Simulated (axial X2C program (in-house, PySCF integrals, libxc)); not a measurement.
Relativistic diatomic calculation, with input and output: ScF

ScF, single determinant with Ω = 3 (not the lowest found). Computed at this level: PBE0, two-component X2C with atomic mean-field Coulomb and Gaunt terms, Sc dyall-cv3z, F dyall-av3z (cores contracted) (axial X2C program (in-house, PySCF integrals, libxc)).

Input:
```
{"zs": [21, 9], "q": 0, "bas": ["dyall-cv3z", "dyall-av3z"], "levels": ["PBE0", "HF", "M06"], "cc": true, "r0": 2.12, "thr": -1.0, "nmax": 90, "npts": 10, "nst": 2, "ntry": 6}
```

The line is the task of a batch: nuclear charges, charge, bases, the levels to run, a first guess of the distance and further settings. This report covers PBE0 with spin-orbit coupling. The log is that of the reference distance 1.845 Å, started from orbitals converged before.

The run was one of a batch that the task file lists, launched with:
```bash
python <driver script> task.json out
```

Output:
```
two-component X2C + atomic mean field  PBE0
basis functions 185  fitting functions 960  grid points 5077
iter        total energy     max residual
   1       -863.835986776     2.17e-06
   2       -863.835986776     2.29e-06
converged
one-electron -1294.62401682  Coulomb 426.30432300  exact exchange -12.12298727  xc functional -37.43187644  nuclear repulsion 54.20839722  atomic mean-field constant -0.16982646
```

The points of the curve:

```csv
R (Å),E (hartree),"dipole (D; origin at the first atom, positive when the second is positive)",highest filled (eV),lowest empty (eV)
1.605,−863.803489,−1.51,−3.46,−1.53
1.679,−863.822630,−1.93,−3.70,−1.61
1.734,−863.830803,−2.25,−3.87,−1.68
1.790,−863.834942,−2.56,−4.04,−1.74
1.845,−863.835987,−2.87,−4.21,−1.81
1.910,−863.834260,−3.23,−4.40,−1.88
1.974,−863.830223,−3.60,−4.57,−1.96
2.057,−863.822733,−4.07,−4.79,−2.06
2.159,−863.811454,−4.64,−5.04,−2.18
```

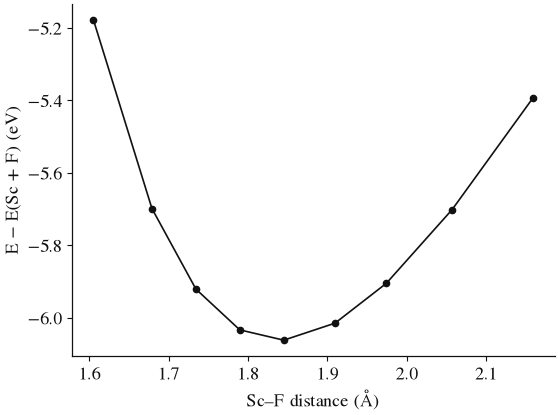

Energy at 9 bond lengths, for one set of occupations held fixed; the line joins the points. A polynomial of degree 6 through 9 points gives rₑ = 1.839 Å, ωₑ = 661.2 cm⁻¹, ωₑxₑ = 3.2 cm⁻¹ and Bₑ = 0.3731 cm⁻¹. The minimum lies 6.06 eV below Sc + F, each computed as one determinant at the same level.

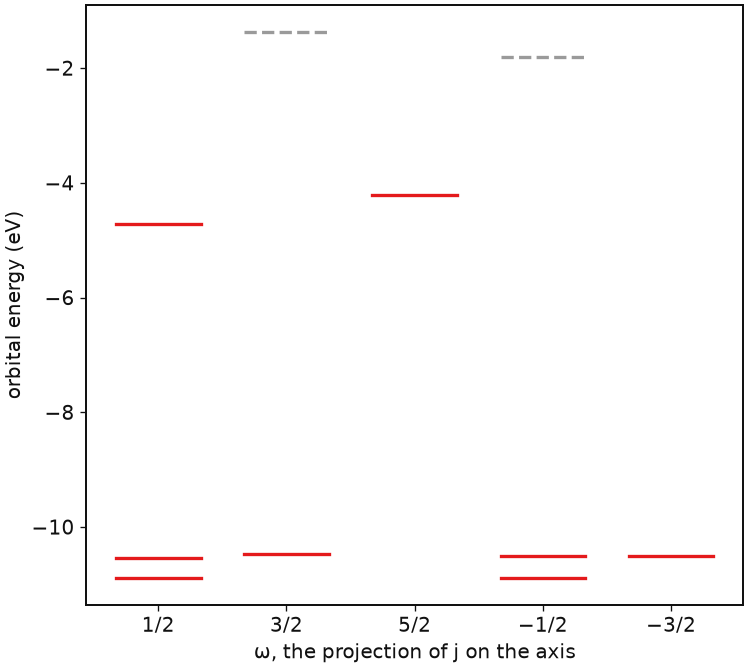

Orbital energies near the frontier at 1.84 Å, filled (solid) and empty (dashed). The highest filled spinor (5/2; 100 % Sc d) lies at −4.21 eV, the lowest empty one (−1/2; 77 % Sc s, 9 % Sc p) at −1.81 eV.

Summary:

- outcome: converged
- bond length rₑ: 1.839 Å
- ωₑ: 661.2 cm⁻¹
- energy at the minimum: −863.83600 hartree
- depth below the fragments: 6.06 eV
- hardware: 1 thread of Arm Neoverse V1, 24 GiB of memory available, shared host
- wall time: 4.2 s

Remarks:

Limits: 9 of the 10 points asked for were kept.
